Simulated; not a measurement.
**Geometry relaxation of CH₇AlO₃ (part 2 of 2)**

The same run, continued: CH₇AlO₃; RKS PBE0-D4/def2-TZVP. The geometry is a transition state displaced along its imaginary mode. The reaction was set up to form Al1–O6 and H2–H5 and to break Al1–H2 and H5–O6 (atoms counted from 1 in the order of the input); sticks are drawn by distance alone.

Geometry of the input (Å):
```
Al -0.7490  -0.4940  0.6588
H  0.0008  0.2020  1.9849
O  -1.0501  -2.1420  0.9059
O  -1.7362  0.5566  -0.2773
H  0.9599  0.2568  0.9223
O  1.0143  -0.0924  0.1174
C  1.4273  0.7926  -0.9546
H  -1.7837  -2.6277  0.5486
H  -2.6879  0.5369  -0.2160
H  2.4668  1.0664  -0.7904
H  1.3491  0.2736  -1.9139
H  0.7887  1.6712  -0.9857
```

```
mean field -13884.87416038 eV, -510.2597138881 hartree, gradient 2.3e-5 eV, S^2 0.000000; 1 other end points of the search recorded, 0 dependent functions left out
the calculation of the forces begins
reference -13884.87419546 eV, -510.2597151773 hartree; 25, 25 occupied and 178, 178 virtual orbitals, 1220 factors
Total energy: -13885.04796517 eV, -510.2661010964 hartree
Atom 0 at    -0.812949    -0.407650     0.894431 Å, force     0.000031    -0.002308     0.001259 eV/Å
Atom 1 at    -0.431997    -0.751523     2.392057 Å, force     0.000713     0.000280    -0.000482 eV/Å
Atom 2 at    -0.829479    -1.728234    -0.203876 Å, force    -0.002034     0.002785     0.000061 eV/Å
Atom 3 at    -1.859550     0.933821     0.552484 Å, force    -0.000589     0.002707    -0.002306 eV/Å
Atom 4 at     0.194541     1.451837    -0.112339 Å, force    -0.001429     0.000187     0.000638 eV/Å
Atom 5 at     0.672372     0.662760     0.181893 Å, force     0.003512    -0.001030    -0.003234 eV/Å
Atom 6 at     1.589862     0.190322    -0.810600 Å, force    -0.001844    -0.002324     0.000617 eV/Å
Atom 7 at    -1.459505    -1.772329    -0.920102 Å, force     0.001237    -0.001524    -0.000175 eV/Å
Atom 8 at    -2.532315     1.241424     1.155015 Å, force     0.000021    -0.001403     0.001373 eV/Å
Atom 9 at     2.343468     0.955691    -0.998246 Å, force    -0.000791    -0.001163     0.000154 eV/Å
Atom 10 at     2.060958    -0.700424    -0.402693 Å, force    -0.000942     0.002756    -0.001211 eV/Å
Atom 11 at     1.064595    -0.075794    -1.728024 Å, force     0.002116     0.001037     0.003307 eV/Å
Dipole moment:     0.303858     0.520845    -0.497811 e Å
```

Trajectory as extended XYZ (Å, eV, eV/Å), 18 of the 73 frames kept, from step=1 to step=73
```
12
Properties=species:S:1:pos:R:3:forces:R:3 step=1 energy=-13884.08150
Al   -0.7490   -0.4940    0.6588   -0.5736   0.2634   0.8506
H     0.0008    0.2020    1.9849   -0.8670  -0.1980   0.3184
O    -1.0501   -2.1420    0.9059    0.0664  -0.0465  -0.0537
O    -1.7362    0.5566   -0.2773    0.1974  -0.2175  -0.0106
H     0.9599    0.2568    0.9223    0.8062   3.4558   6.2624
O     1.0143   -0.0924    0.1174    0.6520  -2.9768  -7.8577
C     1.4273    0.7926   -0.9546    0.0309  -0.1471   0.2101
H    -1.7837   -2.6277    0.5486   -0.1436  -0.1474  -0.1421
H    -2.6879    0.5369   -0.2160   -0.0409   0.0277  -0.0596
H     2.4668    1.0664   -0.7904    0.0429   0.0559   0.0434
H     1.3491    0.2736   -1.9139   -0.0950  -0.1662   0.3630
H     0.7887    1.6712   -0.9857   -0.0758   0.0969   0.0759
12
Properties=species:S:1:pos:R:3:forces:R:3 step=5 energy=-13884.89366
Al   -0.7782   -0.4122    0.9021   -0.0445  -0.1254  -0.3884
H    -0.3951    0.1532    2.3217    0.0208   0.0787   0.2766
O    -1.0410   -2.1014    0.8632   -0.6376  -0.5841  -0.7692
O    -1.5761    0.6082   -0.2383   -0.3142  -0.0365  -0.0188
H     1.4241    0.4066    1.0042   -0.3275  -0.5010  -0.9463
O     1.0453   -0.0517    0.2125    0.4006   0.6630   0.7975
C     1.3025    0.7199   -0.9813    0.1230  -0.1336  -0.0832
H    -1.5484   -2.5727    0.1734    0.6538   0.6340   0.8039
H    -2.5213    0.5771   -0.4034    0.3261   0.0176   0.0633
H     2.3737    0.9538   -1.0395   -0.2490  -0.1035   0.0383
H     1.0153    0.0915   -1.8298    0.0537   0.1290   0.2211
H     0.6992    1.6276   -0.9848   -0.0052  -0.0382   0.0052
12
Properties=species:S:1:pos:R:3:forces:R:3 step=9 energy=-13884.95123 accepted=F
Al   -0.7880   -0.4082    0.9267   -0.1069   0.1174  -0.0271
H    -0.5813    0.1430    2.4072    0.0428  -0.0614   0.0037
O    -0.9926   -2.1009    0.8053    0.0349  -0.0347   0.0079
O    -1.5582    0.6155   -0.2327   -0.0748  -0.0222  -0.0280
H     1.4627    0.5265    0.9874    0.0010  -0.0459   0.1002
O     1.0230    0.0280    0.2909    0.0640   0.1236   0.0010
C     1.2682    0.6650   -0.9755   -0.0460  -0.0829  -0.0580
H    -1.2803   -2.5383    0.0071   -0.0037   0.0216   0.0068
H    -2.5064    0.6618   -0.3402    0.0863  -0.0125   0.0116
H     2.3443    0.7250   -1.1399   -0.0051  -0.0175  -0.0064
H     0.8065    0.0340   -1.7290    0.0227   0.0067  -0.0351
H     0.8022    1.6485   -1.0072   -0.0151   0.0077   0.0232
12
Properties=species:S:1:pos:R:3:forces:R:3 step=14 energy=-13884.95808
Al   -0.7897   -0.3928    0.9412   -0.0002  -0.0181   0.0046
H    -0.5819    0.0613    2.4525    0.0008  -0.0020   0.0021
O    -0.9253   -2.0861    0.7151   -0.0015   0.0227  -0.0212
O    -1.5878    0.6535   -0.1770   -0.0080  -0.0097   0.0034
H     1.4341    0.6590    1.0128   -0.0281  -0.0217  -0.0442
O     1.0106    0.1114    0.3419    0.0477   0.0516  -0.0505
C     1.2704    0.6198   -0.9795   -0.0441  -0.0062   0.0514
H    -1.2673   -2.4667   -0.0912    0.0023   0.0070   0.0161
H    -2.5348    0.6650   -0.2918    0.0031   0.0065  -0.0036
H     2.3480    0.6577   -1.1417   -0.0116  -0.0008   0.0037
H     0.8148   -0.0821   -1.6746    0.0221   0.0297   0.0310
H     0.8088    1.5999   -1.1077    0.0176  -0.0588   0.0072
12
Properties=species:S:1:pos:R:3:forces:R:3 step=18 energy=-13884.96596
Al   -0.7672   -0.3854    0.9532   -0.0387  -0.0407   0.0347
H    -0.5970   -0.0466    2.4987    0.0016  -0.0085  -0.0082
O    -0.8353   -2.0486    0.5407    0.0130   0.0202  -0.0089
O    -1.5930    0.7328   -0.0718   -0.0028   0.0077  -0.0131
H     1.3489    0.8717    0.9941   -0.0162  -0.0109  -0.0619
O     1.0220    0.1845    0.4021   -0.0048  -0.0009   0.0227
C     1.2666    0.5216   -0.9733    0.0068   0.0388  -0.0300
H    -1.2657   -2.3539   -0.2549   -0.0004   0.0070   0.0108
H    -2.5422    0.7791   -0.1526    0.0099   0.0060   0.0106
H     2.3297    0.7165   -1.1120    0.0110  -0.0007   0.0010
H     0.9755   -0.3490   -1.5576    0.0068   0.0146   0.0314
H     0.6576    1.3772   -1.2667    0.0139  -0.0326   0.0109
12
Properties=species:S:1:pos:R:3:forces:R:3 step=22 energy=-13884.97180
Al   -0.7695   -0.3924    0.9543    0.0455   0.0143  -0.0276
H    -0.6208   -0.1093    2.5114   -0.0170  -0.0048   0.0038
O    -0.7622   -2.0332    0.4502   -0.0604   0.0144  -0.0751
O    -1.6070    0.7528   -0.0342   -0.1226  -0.0200   0.0108
H     1.2771    0.9901    0.9543   -0.0594  -0.1263  -0.0800
O     1.0132    0.2286    0.4211    0.0581   0.1402   0.0339
C     1.2787    0.4777   -0.9721   -0.0545  -0.0496  -0.0070
H    -1.2685   -2.3174   -0.3098    0.0512   0.0202   0.0660
H    -2.5568    0.8593   -0.0445    0.1157  -0.0042   0.0143
H     2.3360    0.7128   -1.0985   -0.0223  -0.0005  -0.0051
H     1.0429   -0.4502   -1.4934    0.0207   0.0768   0.0466
H     0.6369    1.2811   -1.3388    0.0450  -0.0604   0.0194
12
Properties=species:S:1:pos:R:3:forces:R:3 step=26 energy=-13884.98210
Al   -0.7629   -0.3912    0.9468   -0.0232   0.0102  -0.0288
H    -0.6570   -0.1697    2.5174   -0.0094  -0.0036  -0.0065
O    -0.6962   -1.9974    0.3459    0.0259   0.0018   0.0014
O    -1.6366    0.7614   -0.0022   -0.0781   0.0037   0.0295
H     1.1824    1.1079    0.8983    0.0095   0.0169  -0.0041
O     1.0045    0.2808    0.4378   -0.0002  -0.0128   0.0077
C     1.2927    0.4202   -0.9653   -0.0073  -0.0019   0.0058
H    -1.2419   -2.2649   -0.3904   -0.0002  -0.0009  -0.0043
H    -2.5638    0.9560    0.1195    0.0851  -0.0034   0.0019
H     2.3342    0.7153   -1.0909    0.0012  -0.0011   0.0016
H     1.1312   -0.5625   -1.4017   -0.0032  -0.0046   0.0078
H     0.6133    1.1440   -1.4151   -0.0001  -0.0045  -0.0120
12
Properties=species:S:1:pos:R:3:forces:R:3 step=31 energy=-13884.99746
Al   -0.7847   -0.3883    0.9074   -0.0331  -0.0110   0.0290
H    -0.7468   -0.2704    2.4923    0.0163   0.0073  -0.0031
O    -0.5455   -1.9155    0.1541    0.0160   0.0450   0.0027
O    -1.7897    0.7305    0.0555   -0.3314   0.1848   0.1798
H     1.0206    1.2940    0.7598   -0.0016  -0.0474  -0.0303
O     0.9540    0.3887    0.4348   -0.0003   0.0345  -0.0291
C     1.3376    0.3345   -0.9543   -0.0267  -0.0016   0.0100
H    -1.1840   -2.2366   -0.4788   -0.0161  -0.0249  -0.0209
H    -2.5415    1.1561    0.4804    0.3521  -0.1981  -0.1867
H     2.3713    0.6654   -1.0528   -0.0046   0.0057   0.0007
H     1.2435   -0.7099   -1.2438   -0.0055   0.0360   0.0161
H     0.6650    0.9514   -1.5546    0.0349  -0.0304   0.0319
12
Properties=species:S:1:pos:R:3:forces:R:3 step=35 energy=-13885.00055
Al   -0.7965   -0.3870    0.9035    0.0052   0.0032  -0.0075
H    -0.7320   -0.2851    2.4884    0.0003  -0.0034   0.0009
O    -0.5338   -1.8898    0.1107   -0.0156  -0.0031  -0.0061
O    -1.8374    0.7213    0.0842   -0.0196   0.0145   0.0176
H     0.9789    1.3295    0.7187   -0.0014  -0.0103  -0.0039
O     0.9307    0.4146    0.4213   -0.0034   0.0068  -0.0009
C     1.3565    0.3212   -0.9511    0.0038   0.0067  -0.0046
H    -1.1902   -2.2379   -0.4897    0.0136   0.0020   0.0110
H    -2.5429    1.1707    0.5452    0.0183  -0.0124  -0.0145
H     2.3932    0.6490   -1.0272   -0.0013  -0.0005   0.0025
H     1.2666   -0.7290   -1.2150   -0.0023  -0.0005   0.0014
H     0.7068    0.9224   -1.5890    0.0025  -0.0030   0.0042
12
Properties=species:S:1:pos:R:3:forces:R:3 step=39 energy=-13885.00065
Al   -0.7989   -0.3839    0.9015    0.0042   0.0006   0.0034
H    -0.7242   -0.2941    2.4869   -0.0037  -0.0013  -0.0008
O    -0.5325   -1.8821    0.1016   -0.0005   0.0004   0.0024
O    -1.8476    0.7287    0.0987   -0.0014  -0.0003   0.0011
H     0.9639    1.3428    0.7025   -0.0015   0.0016  -0.0002
O     0.9211    0.4254    0.4133    0.0055  -0.0009  -0.0040
C     1.3651    0.3185   -0.9521   -0.0005  -0.0006   0.0022
H    -1.1916   -2.2428   -0.4875   -0.0018  -0.0007  -0.0026
H    -2.5595    1.1625    0.5637   -0.0004   0.0003  -0.0006
H     2.4074    0.6312   -1.0145   -0.0008   0.0002  -0.0004
H     1.2633   -0.7318   -1.2115    0.0006   0.0013  -0.0001
H     0.7336    0.9254   -1.6025    0.0003  -0.0005  -0.0004
12
Properties=species:S:1:pos:R:3:forces:R:3 step=43 energy=-13885.00065 accepted=F
Al   -0.7971   -0.3813    0.9130    0.0091   0.0117  -0.0213
H    -0.7109   -0.3461    2.4991   -0.0040  -0.0005  -0.0072
O    -0.5473   -1.8641    0.0800   -0.0446  -0.0332  -0.0367
O    -1.8313    0.7744    0.1493   -0.0349   0.0103   0.0427
H     0.8870    1.3936    0.6338    0.0006  -0.1544  -0.0450
O     0.9089    0.4544    0.4069    0.0013   0.1442   0.0075
C     1.3813    0.2926   -0.9448   -0.0217  -0.0050  -0.0189
H    -1.1879   -2.1905   -0.5498    0.0377   0.0278   0.0441
H    -2.5770    1.1556    0.6093    0.0380  -0.0195  -0.0263
H     2.4106    0.6481   -1.0063   -0.0234  -0.0090  -0.0051
H     1.3277   -0.7744   -1.1517    0.0004   0.0612   0.0199
H     0.7361    0.8376   -1.6387    0.0415  -0.0335   0.0461
12
Properties=species:S:1:pos:R:3:forces:R:3 step=48 energy=-13885.00225
Al   -0.7960   -0.3810    0.9171    0.0159   0.0125  -0.0035
H    -0.6842   -0.3943    2.5013   -0.0092  -0.0088  -0.0102
O    -0.5646   -1.8464    0.0476   -0.0501  -0.0162  -0.0277
O    -1.8337    0.8053    0.2049   -0.0260   0.0066   0.0423
H     0.7949    1.4424    0.5476    0.0081  -0.2005  -0.0400
O     0.8871    0.4915    0.3923    0.0058   0.1890  -0.0378
C     1.4060    0.2686   -0.9343   -0.0404  -0.0242  -0.0083
H    -1.2011   -2.1335   -0.6053    0.0394   0.0163   0.0364
H    -2.5902    1.1501    0.6756    0.0275  -0.0118  -0.0250
H     2.4220    0.6619   -0.9893   -0.0258  -0.0084   0.0000
H     1.3985   -0.8103   -1.0794   -0.0021   0.0858   0.0116
H     0.7612    0.7455   -1.6780    0.0568  -0.0404   0.0622
12
Properties=species:S:1:pos:R:3:forces:R:3 step=52 energy=-13885.01542
Al   -0.7891   -0.3829    0.9303   -0.0068  -0.0265  -0.0111
H    -0.6206   -0.5003    2.5014    0.0106  -0.0060   0.0101
O    -0.6158   -1.8268    0.0106   -0.0413   0.0390  -0.0217
O    -1.8267    0.8688    0.3299    0.0473  -0.0192  -0.0007
H     0.5661    1.5047    0.3263    0.0126  -0.1165  -0.0100
O     0.8250    0.5725    0.3335   -0.0392   0.0926  -0.0261
C     1.4617    0.2360   -0.9130   -0.0324   0.0473   0.0550
H    -1.2229   -2.0445   -0.6945    0.0329   0.0154   0.0252
H    -2.6084    1.1442    0.8026   -0.0238   0.0103   0.0114
H     2.4654    0.6616   -0.9224   -0.0021  -0.0132  -0.0215
H     1.4947   -0.8489   -0.9566    0.0117  -0.0019   0.0064
H     0.8705    0.6155   -1.7480    0.0305  -0.0213  -0.0171
12
Properties=species:S:1:pos:R:3:forces:R:3 step=56 energy=-13885.03950
Al   -0.7922   -0.3911    0.9306   -0.0234  -0.0071  -0.0072
H    -0.5024   -0.6395    2.4677    0.0188  -0.0006  -0.0115
O    -0.7254   -1.7797   -0.0812   -0.0446   0.0290  -0.0276
O    -1.8439    0.9180    0.4832   -0.0137  -0.0087   0.0399
H     0.2735    1.4917    0.0075    0.1058  -0.2133   0.0686
O     0.7183    0.6555    0.2298   -0.0685   0.1363  -0.1838
C     1.5414    0.2030   -0.8607   -0.0550  -0.0470   0.0007
H    -1.3066   -1.8781   -0.8338    0.0401   0.0077   0.0410
H    -2.5854    1.1859    1.0233    0.0511  -0.0087  -0.0401
H     2.4675    0.7837   -0.8704   -0.0834  -0.0589  -0.0220
H     1.7489   -0.8547   -0.6843   -0.0366   0.1923  -0.0158
H     1.0062    0.3054   -1.8118    0.1093  -0.0210   0.1578
12
Properties=species:S:1:pos:R:3:forces:R:3 step=60 energy=-13885.04574
Al   -0.7992   -0.3998    0.9222   -0.0092   0.0122  -0.0050
H    -0.4511   -0.6824    2.4405    0.0028  -0.0003  -0.0048
O    -0.7761   -1.7664   -0.1178   -0.0042   0.0019   0.0073
O    -1.8484    0.9244    0.5177    0.0110  -0.0153   0.0059
H     0.2134    1.4654   -0.0674    0.0013   0.0154   0.0120
O     0.6854    0.6620    0.1952   -0.0093  -0.0156  -0.0166
C     1.5626    0.2009   -0.8390   -0.0069  -0.0310  -0.0209
H    -1.3622   -1.8341   -0.8686    0.0009   0.0002  -0.0042
H    -2.5645    1.2130    1.0784   -0.0004   0.0017  -0.0005
H     2.4387    0.8493   -0.8826   -0.0097  -0.0104  -0.0056
H     1.8537   -0.8141   -0.5768   -0.0033   0.0455  -0.0083
H     1.0477    0.1817   -1.8017    0.0271  -0.0044   0.0407
12
Properties=species:S:1:pos:R:3:forces:R:3 step=65 energy=-13885.04736
Al   -0.8091   -0.4027    0.9092    0.0029  -0.0073   0.0067
H    -0.4301   -0.7191    2.4136   -0.0037  -0.0005  -0.0045
O    -0.8171   -1.7512   -0.1541   -0.0017  -0.0002  -0.0046
O    -1.8525    0.9355    0.5453   -0.0110   0.0063  -0.0015
H     0.2050    1.4630   -0.0932    0.0020  -0.0075  -0.0019
O     0.6717    0.6603    0.1810    0.0184  -0.0013  -0.0076
C     1.5775    0.1940   -0.8247    0.0006  -0.0121  -0.0231
H    -1.4052   -1.7973   -0.9050   -0.0002   0.0034   0.0061
H    -2.5582    1.2248    1.1186    0.0064  -0.0041  -0.0021
H     2.3916    0.9117   -0.9375   -0.0166  -0.0144   0.0013
H     1.9669   -0.7613   -0.4796   -0.0149   0.0333  -0.0052
H     1.0596    0.0421   -1.7735    0.0176   0.0045   0.0364
12
Properties=species:S:1:pos:R:3:forces:R:3 step=69 energy=-13885.04775
Al   -0.8099   -0.4065    0.9031    0.0017   0.0055   0.0001
H    -0.4330   -0.7408    2.4036   -0.0012  -0.0001   0.0010
O    -0.8285   -1.7397   -0.1791   -0.0018   0.0011  -0.0064
O    -1.8473    0.9401    0.5491   -0.0026  -0.0079   0.0037
H     0.1978    1.4530   -0.0983    0.0065   0.0001   0.0002
O     0.6764    0.6604    0.1859   -0.0127  -0.0008   0.0023
C     1.5837    0.1923   -0.8171    0.0190  -0.0119  -0.0175
H    -1.4348   -1.7773   -0.9160    0.0024   0.0000   0.0042
H    -2.5467    1.2311    1.1293    0.0045   0.0021  -0.0025
H     2.3599    0.9419   -0.9794   -0.0184  -0.0192   0.0026
H     2.0271   -0.7249   -0.4357   -0.0115   0.0263  -0.0108
H     1.0553   -0.0296   -1.7454    0.0141   0.0047   0.0230
12
Properties=species:S:1:pos:R:3:forces:R:3 step=73 energy=-13885.04793
Al   -0.8129   -0.4077    0.8944    0.0000  -0.0023   0.0013
H    -0.4320   -0.7515    2.3921    0.0007   0.0003  -0.0005
O    -0.8295   -1.7282   -0.2039   -0.0020   0.0028   0.0001
O    -1.8596    0.9338    0.5525   -0.0006   0.0027  -0.0023
H     0.1945    1.4518   -0.1123   -0.0014   0.0002   0.0006
O     0.6724    0.6628    0.1819    0.0035  -0.0010  -0.0032
C     1.5899    0.1903   -0.8106   -0.0018  -0.0023   0.0006
H    -1.4595   -1.7723   -0.9201    0.0012  -0.0015  -0.0002
H    -2.5323    1.2414    1.1550    0.0000  -0.0014   0.0014
H     2.3435    0.9557   -0.9982   -0.0008  -0.0012   0.0002
H     2.0610   -0.7004   -0.4027   -0.0009   0.0028  -0.0012
H     1.0646   -0.0758   -1.7280    0.0021   0.0010   0.0033
```

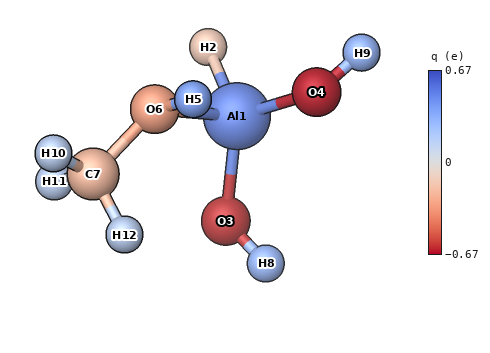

**Figure 1.** Mulliken charges, as the colour of each atom (ball-and-stick view, seen at a tilt; atoms are numbered from 1 in the order of the input; Mulliken charges depend strongly on the basis). By element: Al +0.49, H −0.15 to +0.36, O −0.64 to −0.30 and C −0.20 e.

Summary

- outcome: converged
- total energy: −13885.0480 eV
- mean-field energy: −13884.8742 eV
- dispersion energy: −0.1738 eV
- SCF solution under orbital rotations: stable
- largest force (length of the vector) at the end: 0.005 eV/Å
- dipole moment: 3.76 D
- hardware: 8 threads of Intel Xeon @ 2.50GHz, 31 GiB of memory available, shared host
- wall time: 2.2 min (CPU time 14 min)
- peak memory: 0.58 GiB
